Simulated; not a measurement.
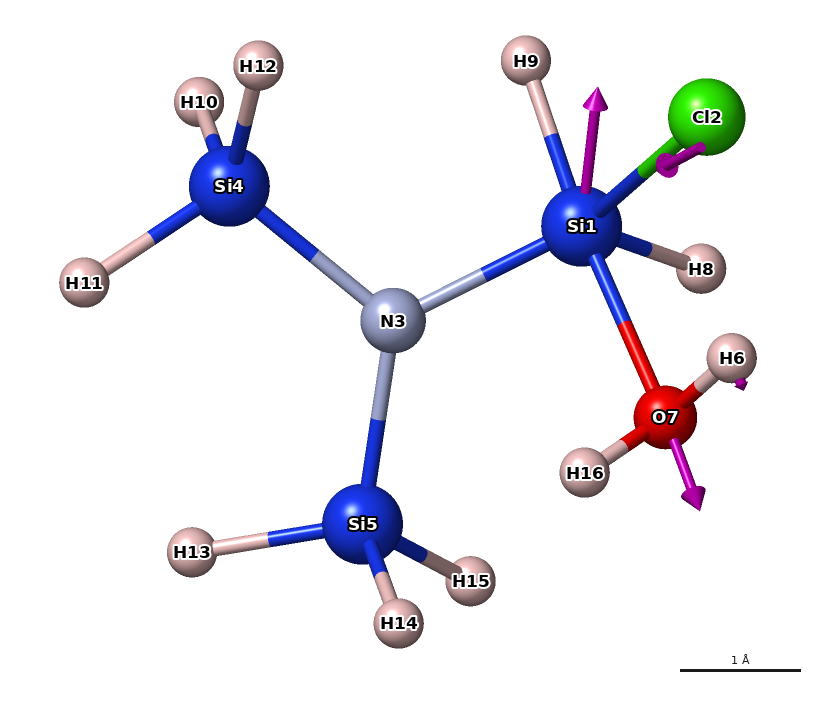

Arrows show the forces on the atoms, 0.8 Å of arrow for 1 eV/Å; forces under a tenth of the largest aren't drawn. Level of theory: PBE0-D4/def2-SVP.

> On which atom is the force largest, and how large is it?

On Si1: 1.18 eV/Å.

> Which bond do the forces act along most?

Si1–Cl2, now 2.346 Å: the forces pull its atoms together, so a first step downhill shortens it.

Run time: the PBE0-D4/def2-SVP run behind this (16 atoms in its input) took 4 min of wall time on 4 threads of AMD EPYC 7R13. The host was shared, and the program was a development build.
